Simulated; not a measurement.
## Run report: Al, geometry relaxation

Al (slab, 5 atoms in the cell), computed with DFT, LDA, all-electron LAPW, no spin polarisation.

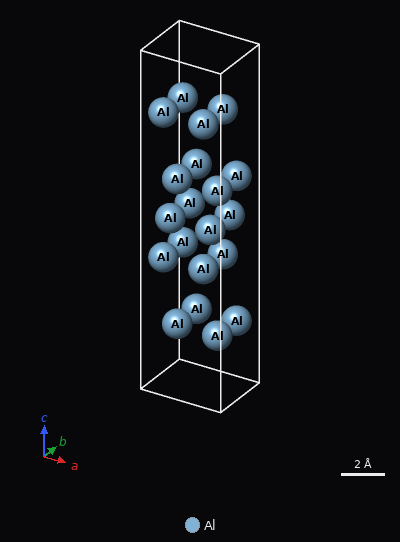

**Figure 1.** The starting structure (spheres-only view of the 2 × 2 repeat of the cell, with the vacuum cut short, seen slightly off an axis).

### The input
```yaml
crystal:
  lattice:
    - [2.8168008949, 0.0, 0.0]
    - [-1.4084004474, 2.4394211324, 0.0]
    - [0.0, 0.0, 25.1996]
  atoms:
    - { symbol: Al, position: [0.8333333333, 0.1666666667, 0.3149920906] }
    - { symbol: Al, position: [0.1666666667, 0.8333333333, 0.4080683962] }
    - { symbol: Al, position: [0.5, 0.5, 0.500000006] }
    - { symbol: Al, position: [0.8333333333, 0.1666666667, 0.5919315975] }
    - { symbol: Al, position: [0.1666666667, 0.8333333333, 0.6850079097] }
kpoints:
  mp_grid: { grid: [13, 13, 1] }
scf:
  occupations: { method: fermi_dirac, width: 0.05 }
  n_extra_bands: 32
hamiltonian:
  xc: lda
  pseudopotentials: { kind: all_electron, lapw: { basis_error: 0.001 } }
output:
  forces: true
  stress: true
  eigenvalues: true
relax:
  f_tol: 0.1
  max_steps: 12
  max_displacement: 0.3
efield:
  axis: 3
  amplitude: 0
  dipole_correction: true
```

Launched with:
```bash
dft run input.yaml --threads 2 --pin off --max-ram 4096MiB --backend cpu --events-out ev --progress --plain --runs-dir out
```

### Output
```
The last accepted step is kept in [file] (removed where the run ends without a failure and the disk answers)
LAPW: plane waves up to 6.319 Å⁻¹, error target 1.0e-3 eV per atom; small_component_spin mean_spin; Al in spheres of 1.366 Å, 11 of its electrons in bands, Dirac shells [] (how accurate: hamiltonian.pseudopotentials.lapw.basis_error, Limitations)
scf.n_extra_bands = 32 over 28 filled bands (N_el = 55.0): the run solves 60 bands
Engine: dft, x86_64-unknown-linux-gnu
Pseudopotentials: kind: all_electron
Pseudopotential: Al, LAPW, valence charge 11, lapw/all_electron/scalar/gaussian/Al, Koelling and Harmon's equation, gaussian nucleus
Functional definition: SPW92
  exchange = slater_x
  correlation = pw_c
Crystal: 5 atoms, lattice volume = 173.156 Å³
Basis set: ecut = 152.11554559199044 eV, 717 PW (Γ), exchange–correlation at level 2
Bands: 60, of which v1, the nominal top of the filled ones, is band 28 counted from 1 (27 counted from 0)
Symmetry: 6 space group operations
k-points: 21 of 169 (time reversal used)
Non-local potential: Al, projectors of the file, none
Initial density: superposition of atomic densities (neutral atoms: chi_scale 0, normalization atom)
Initial wavefunctions: plane waves of lowest kinetic energy (no species holds an atomic orbital)
Functional: x = slater, c = lda
iter 1 solved again at ethr=1.28e-2 eV; its pass at ethr=1.00e-1 eV (dr2=7.04e0 eV) is discarded
SCF iter   1: F=—  HF=-32914.743448 eV  |F-HF|=—  |Δ(HF+E_count)|=         —  Δρ=1.52e-2  dr2=7.04e0  ethr=1.28e-2  p=-0.000 e·Å  D=-6.46e-14 V/Å  ΔV_dip=0.00 eV  dr2_dipole=6.05e-15  V_vac-E_F(+/−)=7.07/7.07 eV  ⟨swp⟩=2.2  Hψ=8666  notcnv=0
efield: sawtooth ramp at fractional position 0.9500 (placed from the atoms, in the widest stretch of the axis that holds none; the zero of the levels goes with the place), width 0.1000; the density the first Hamiltonian is built on has a dipole p = 0.000 e·Å; the dipole correction subtracts the counter field D = 8.70e-16 V/Å, which shifts the + side's vacuum level by -0.00 eV against the − side's; the planar-averaged density in the ramp window peaks in size at 9.9e-6 e/Å³
preconditioner: auto → LDOS  [metal: Δε(μ)=0.060 eV  Ē_g=14.343 eV  σ=0.050 eV  W_gap=0.28  n_scr=18 (ndim 8)  ℏωp=10.9 eV  f_vac=0.470  D(μ)=2.43/eV (n_scr^D=12)  β→1.0]
iter 2 solved again at ethr=5.11e-4 eV; its pass at ethr=1.28e-2 eV (dr2=2.81e-1 eV) is discarded
SCF iter   2: F=—  HF=-32914.032659 eV  |F-HF|=—  |Δ(HF+E_count)|=   7.11e-1  Δρ=6.74e-3  dr2=2.81e-1  ethr=5.11e-4  p=0.000 e·Å  D=6.09e-7 V/Å  ΔV_dip=-0.00 eV  dr2_dipole=6.72e-11  V_vac-E_F(+/−)=4.86/4.86 eV  ⟨swp⟩=2.5  Hψ=6255  notcnv=0
SCF iter   3: F=—  HF=-32914.000267 eV  |F-HF|=—  |Δ(HF+E_count)|=         —  Δρ=1.75e-3  dr2=4.07e-2  ethr=5.11e-4  p=-0.000 e·Å  D=-2.58e-7 V/Å  ΔV_dip=0.00 eV  dr2_dipole=4.02e-11  V_vac-E_F(+/−)=4.40/4.40 eV  ⟨swp⟩=3.0  Hψ=3804  notcnv=0
the basis was enlarged: its passes take 276.6 KiB over the memory plan, 2 of 2 planned eigensolver slots
SCF iter   4: F=—  HF=-32913.991992 eV  |F-HF|=—  |Δ(HF+E_count)|=   8.28e-3  Δρ=3.85e-4  dr2=6.15e-4  ethr=7.40e-5  p=0.000 e·Å  D=1.04e-7 V/Å  ΔV_dip=-0.00 eV  dr2_dipole=2.41e-12  V_vac-E_F(+/−)=4.24/4.24 eV  ⟨swp⟩=2.5  Hψ=3560  notcnv=0
SCF iter   5: F=—  HF=-32913.991761 eV  |F-HF|=—  |Δ(HF+E_count)|=   2.30e-4  Δρ=8.35e-5  dr2=1.73e-5  ethr=1.12e-6  p=-0.000 e·Å  D=-3.17e-8 V/Å  ΔV_dip=0.00 eV  dr2_dipole=6.63e-13  V_vac-E_F(+/−)=4.25/4.25 eV  ⟨swp⟩=2.0  Hψ=2952  notcnv=0
SCF iter   6: F=-32913.991763 eV  HF=-32913.991766 eV  |F-HF|=3.69e-6  |Δ(HF+E_count)|=   4.85e-6  Δρ=2.29e-5  dr2=5.04e-6  ethr=3.14e-8  p=0.000 e·Å  D=2.12e-8 V/Å  ΔV_dip=-0.00 eV  dr2_dipole=1.43e-13  V_vac-E_F(+/−)=4.26/4.26 eV  ⟨swp⟩=2.6  Hψ=2987  notcnv=0
SCF 1 converged in 6 iterations: F = -32913.991763 eV  dr2 = 5.04e-6
relax step   1: F+E_penalty+E_count = -32913.99176252 eV  Δ(F+E_penalty+E_count) = +0.000e0 eV  max|allowed force component| = 6.709e-3 eV/Å  Δτ_max = 0.0000 Å  (6 SCF iters, dr2 threshold 1.00e-4 eV, accepted)
Initial density: handed on by an earlier stage of this run
Initial wavefunctions: those handed on with the density
iter 1 solved again at ethr=9.14e-9 eV; its pass at ethr=1.00e-1 eV (dr2=5.03e-6 eV) is discarded
SCF iter   1: F=—  HF=-32913.991766 eV  |F-HF|=—  |Δ(HF+E_count)|=         —  Δρ=2.19e-5  dr2=5.02e-6  ethr=9.14e-9  p=0.000 e·Å  D=2.12e-8 V/Å  ΔV_dip=-0.00 eV  dr2_dipole=1.43e-13  V_vac-E_F(+/−)=4.26/4.26 eV  ⟨swp⟩=2.0  Hψ=4454  notcnv=0
efield: sawtooth ramp at fractional position 0.9500 (handed on by an earlier solve), width 0.1000; the density the first Hamiltonian is built on has a dipole p = 0.000 e·Å; the dipole correction subtracts the counter field D = 2.12e-8 V/Å, which shifts the + side's vacuum level by -0.00 eV against the − side's; the planar-averaged density in the ramp window peaks in size at 8.6e-7 e/Å³
preconditioner: auto → LDOS  [metal: Δε(μ)=0.058 eV  Ē_g=13.627 eV  σ=0.050 eV  W_gap=0.28  n_scr=18 (ndim 8)  ℏωp=10.9 eV  f_vac=0.474  D(μ)=2.08/eV (n_scr^D=10)  β→1.0]
SCF iter   2: F=—  HF=-32913.991767 eV  |F-HF|=—  |Δ(HF+E_count)|=   6.64e-7  Δρ=8.78e-6  dr2=8.04e-7  ethr=9.13e-9  p=-0.000 e·Å  D=-1.39e-8 V/Å  ΔV_dip=0.00 eV  dr2_dipole=1.40e-13  V_vac-E_F(+/−)=4.25/4.25 eV  ⟨swp⟩=2.0  Hψ=2942  notcnv=0
SCF iter   3: F=—  HF=-32913.991767 eV  |F-HF|=—  |Δ(HF+E_count)|=   1.56e-7  Δρ=3.34e-6  dr2=1.46e-7  ethr=1.46e-9  p=0.000 e·Å  D=7.57e-9 V/Å  ΔV_dip=-0.00 eV  dr2_dipole=9.06e-15  V_vac-E_F(+/−)=4.25/4.25 eV  ⟨swp⟩=2.0  Hψ=2942  notcnv=0
iter 4 solved again at ethr=6.22e-12 eV; its pass at ethr=2.65e-10 eV (dr2=3.42e-9 eV) is discarded
SCF iter   4: F=-32913.991767 eV  HF=-32913.991767 eV  |F-HF|=2.26e-10  |Δ(HF+E_count)|=   3.00e-8  Δρ=6.91e-7  dr2=3.41e-9  ethr=6.22e-12  p=0.000 e·Å  D=1.82e-9 V/Å  ΔV_dip=-0.00 eV  dr2_dipole=9.14e-16  V_vac-E_F(+/−)=4.25/4.25 eV  ⟨swp⟩=2.0  Hψ=5044  notcnv=0
SCF 2 converged in 4 iterations: F = -32913.991767 eV  dr2 = 3.41e-9
relax step   2: F+E_penalty+E_count = -32913.99176675 eV  Δ(F+E_penalty+E_count) = -4.228e-6 eV  max|allowed force component| = 5.275e-3 eV/Å  Δτ_max = 0.0000 Å  (4 SCF iters, accepted)
```

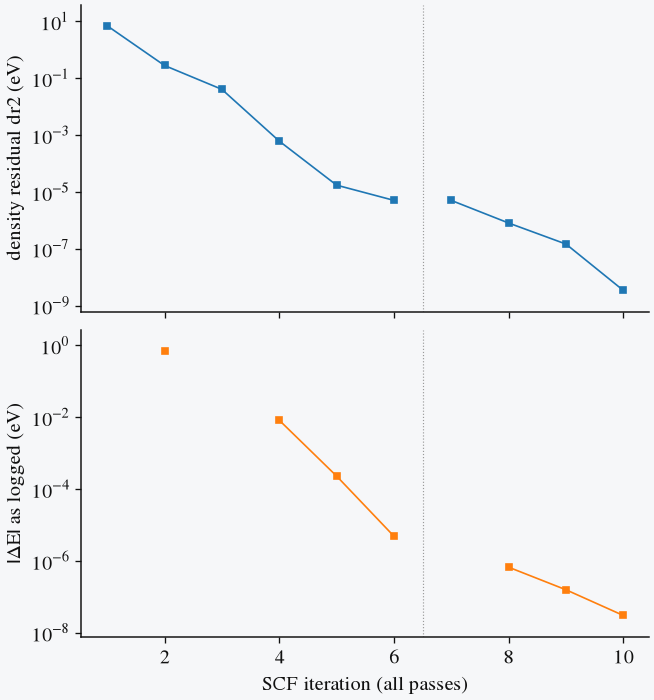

**Figure 2.** Convergence of the self-consistent field: density residual dr2 and size of the energy change against the SCF iteration. The dotted lines part the SCF passes of the relaxation: geometry steps, rejected trials and re-solves on a re-selected basis. The passes take 6 and 4 iterations.

```
SCF converged after 4 iterations
Free energy (F): -32913.991767 eV
Harris-Foulkes:  -32913.991767 eV  (|F-HF|=2.26e-10)
Internal energy: -32913.974568 eV  (E = F + TS)
E sigma→0 (E₀):  -32913.983167 eV
Entropy (-TS):   -0.017199 eV (-3.440 meV/atom)
Fermi energy:    2.381312 eV
Dipole field:    D = 0.000000 V/Å  (p = 0.000000 e·Å, saw-weighted, corrected)
Work function:   Φ+ = 4.2544 eV   Φ− = 4.2545 eV
Levels:          The Fermi level and band energies are counted from a zero that moves with the ramp; work functions are not
--- Per-component energies (eV) ---
  E_band       = -2901.568883
  E_kinetic    = 32943.947361
  E_xc         = -2406.788346
  E_efield     = 0.000000  (sawtooth field / dipole correction)
  E_electrostatic = -63451.133583  (all electrons and nuclei)
  E_smearing   = -0.017199  (= −TS)
  E_closure    = 0.000000  (closes the sum)
  E_atoms      = -32893.926504  (free atoms, spherical and without spin; not in F)
  Σ components = -32913.991767   (vs F -32913.991767, Δ=0.00e0)
  Basis errors (estimates in eV, not in F): energy 3.4e-4 per atom: plane waves 3.2e-4 (1.8e-4 summed), levels above the bands 1.3e-131, relativity 6.8e-10, radial functions 2.3e-5, core shells 4.3e-13; eigenvalues (radial functions only) 7.8e-6; not estimated: angular momenta, meshes, grids; target (lapw.basis_error) 1.0e-3; muffin-tin radii Al 1.366 Å
--- Forces (eV/Å), atoms counted from 1 ---
  atom   1  Al    -0.00000000    -0.00000000     0.00527487
  atom   2  Al     0.00000000     0.00000000     0.00090052
  atom   3  Al     0.00000000     0.00000000    -0.00000124
  atom   4  Al    -0.00000000    -0.00000000    -0.00089882
  atom   5  Al     0.00000000     0.00000000    -0.00527536
  max |Σ_I F_I| component: 2.38e-8 eV/Å
--- Stress (GPa, compression-positive) ---
       -1.564305       0.000000       0.000000
        0.000000      -1.564305       0.000000
        0.000000       0.000000      -0.045163
  P = ⅓ Tr σ = -1.0579 GPa (-10.579 kbar)
--- Band table (eV; the first three rows and the last of 21) ---
  k-point 0: bands = ["-100.2375", "-100.2375", "-100.1576", "-100.1576", "-100.1104", "-62.4641", "-62.4641", "-62.4180", "-62.4180", "-62.4180", "-62.4180", "-62.3620", "-62.3602", "-62.3484", "-62.3484", "-62.3484", "-62.3484", "-62.3129", "-62.3006", "-62.3006", "-8.6820", "-7.9643", "-6.8397", "-5.3390", "-3.4152", "-1.3291", "1.0848", "3.4342", "5.3337", "6.4396", "6.7536", "8.2244", "8.3246", "10.7055", "10.7307", "13.5622", "13.6618", "13.6618", "13.6827", "13.6827", "13.7522", "14.2268", "14.2268", "14.3014", "14.3014", "14.9679", "14.9679", "15.3917", "15.3917", "16.3655", "16.3655", "16.5175", "16.7557", "16.7557", "17.1181", "17.2714", "17.2804", "17.8242", "17.8736", "17.8736"]
  k-point 1: bands = ["-100.2374", "-100.2374", "-100.1575", "-100.1574", "-100.1102", "-62.4639", "-62.4639", "-62.4192", "-62.4192", "-62.4183", "-62.4183", "-62.3618", "-62.3601", "-62.3496", "-62.3496", "-62.3487", "-62.3487", "-62.3128", "-62.3018", "-62.3009", "-8.5353", "-7.8182", "-6.6946", "-5.1950", "-3.2713", "-1.1919", "1.2218", "3.5694", "5.4717", "6.5817", "6.8980", "8.3586", "8.4598", "10.7836", "10.8506", "11.2076", "11.8448", "12.1796", "12.6856", "12.7917", "13.6064", "13.7264", "13.7338", "13.8657", "13.8972", "14.5033", "14.9324", "15.4116", "15.4170", "15.9872", "16.0354", "16.5263", "16.5312", "17.0799", "17.3915", "17.7261", "18.1488", "18.2099", "18.3198", "18.4852"]
  k-point 2: bands = ["-100.2370", "-100.2370", "-100.1571", "-100.1571", "-100.1099", "-62.4635", "-62.4635", "-62.4225", "-62.4225", "-62.4191", "-62.4191", "-62.3612", "-62.3598", "-62.3530", "-62.3529", "-62.3496", "-62.3495", "-62.3126", "-62.3050", "-62.3017", "-8.0962", "-7.3810", "-6.2603", "-4.7639", "-2.8412", "-0.7808", "1.6296", "3.9667", "5.8691", "6.9908", "7.3153", "8.2763", "8.6402", "8.8157", "9.1715", "9.8313", "10.9356", "11.0056", "11.3348", "11.3611", "11.5546", "12.3473", "12.5162", "12.8807", "13.6835", "13.7036", "13.7839", "14.3339", "15.0283", "15.3515", "15.6431", "16.0456", "17.2151", "17.3539", "17.6503", "17.6908", "18.1539", "18.3759", "18.3831", "19.0261"]
  k-point 20: bands = ["-100.2348", "-100.2348", "-100.1549", "-100.1549", "-100.1077", "-62.4613", "-62.4613", "-62.4340", "-62.4340", "-62.4310", "-62.4310", "-62.3648", "-62.3645", "-62.3617", "-62.3615", "-62.3581", "-62.3580", "-62.3164", "-62.3134", "-62.3115", "-1.8270", "-1.1508", "-0.1605", "-0.0609", "0.0184", "0.5385", "0.6512", "1.1067", "1.7807", "1.8644", "3.2630", "3.6422", "3.7568", "5.2219", "5.3077", "5.4031", "6.9326", "7.1885", "7.7655", "9.0398", "10.0924", "10.6388", "12.1738", "12.3326", "12.5875", "13.5197", "13.8908", "14.1858", "14.3889", "15.2116", "15.3734", "15.4309", "15.4506", "15.7823", "15.8460", "17.0551", "17.1697", "17.2982", "17.3187", "17.7258"]
--- Relaxed structure (2 steps of the walk, 2 accepted, 0 SCFs on fresh bases) ---
  F+E_penalty+E_count = -32913.99176675 eV   max|allowed force component| = 5.275e-3 eV/Å
  atoms:
    - { symbol: Al, position: [0.8333333333333335, 0.16666666666666669, 0.3149920906] }
    - { symbol: Al, position: [0.16666666666666666, 0.8333333333333335, 0.40806839619999996] }
    - { symbol: Al, position: [0.5, 0.5, 0.500000006] }
    - { symbol: Al, position: [0.8333333333333335, 0.16666666666666669, 0.5919315974999999] }
    - { symbol: Al, position: [0.16666666666666666, 0.8333333333333335, 0.6850079096999999] }
```

### Trajectory as extended XYZ (Å, eV, eV/Å), 2 frames, from step=1 to step=2
```
5
Lattice="2.8168 0.0000 0.0000 -1.4084 2.4394 0.0000 0.0000 0.0000 25.1996" Properties=species:S:1:pos:R:3:forces:R:3 step=1 energy=-32913.99176
Al    2.1126    0.4066    7.9377    0.0000   0.0000   0.0067
Al   -0.7042    2.0329   10.2832    0.0000   0.0000   0.0016
Al    0.7042    1.2197   12.5998    0.0000   0.0000   0.0000
Al    2.1126    0.4066   14.9164    0.0000   0.0000  -0.0016
Al   -0.7042    2.0329   17.2619    0.0000   0.0000  -0.0067
5
Lattice="2.8168 0.0000 0.0000 -1.4084 2.4394 0.0000 0.0000 0.0000 25.1996" Properties=species:S:1:pos:R:3:forces:R:3 step=2 energy=-32913.99177
Al    2.1126    0.4066    7.9377    0.0000   0.0000   0.0053
Al   -0.7042    2.0329   10.2832    0.0000   0.0000   0.0009
Al    0.7042    1.2197   12.5998    0.0000   0.0000   0.0000
Al    2.1126    0.4066   14.9164    0.0000   0.0000  -0.0009
Al   -0.7042    2.0329   17.2619    0.0000   0.0000  -0.0053
```

### Summary

| quantity | value |
| --- | --- |
| outcome | converged |
| electrons in bands (core shells apart) | 55 |
| free energy | −32913.9918 eV |
| Fermi energy | 2.381 eV |
| final volume | 173.16 Å³ |
| largest force (length of the vector) at the end | 0.005 eV/Å |
| hardware | 2 threads of Intel Xeon @ 2.50GHz (Skylake/Cascade Lake), 32 GiB of memory available, shared host |
| wall time | 29 s (CPU time 56 s) |
| peak memory | 0.47 GiB |

### Remarks

Settings chosen away from the usual ones: relax.f_tol = 0.1, relax.max_displacement = 0.3, scf.n_extra_bands = 32.
